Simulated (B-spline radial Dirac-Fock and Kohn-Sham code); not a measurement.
The curium atom, O5 (5d5/2) edge at 110.0 eV. Method: the first Born approximation on oscillator strengths in a Dirac–Hartree–Slater potential with a Latter tail, continuum alone (no white lines or fine structure) (computed with a B-spline radial atomic code).

Before looking at the plot, say what to expect. Its caption: Energy-differential cross section of an inner-shell edge in electron energy loss, for the beam voltage and collection angle in the key.

The spectrum shows a delayed maximum about 15 eV above the edge: 500 b/eV just above threshold, 940 b/eV at most and 42 b/eV 300 eV higher, for 120 kV, 100 mrad. Integrated over the first 100 eV that is 52900 b. For 60 kV, 5 mrad the peak is 600 b/eV.

The result:

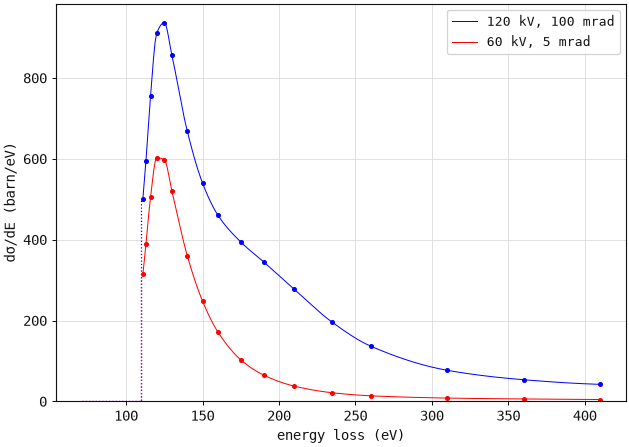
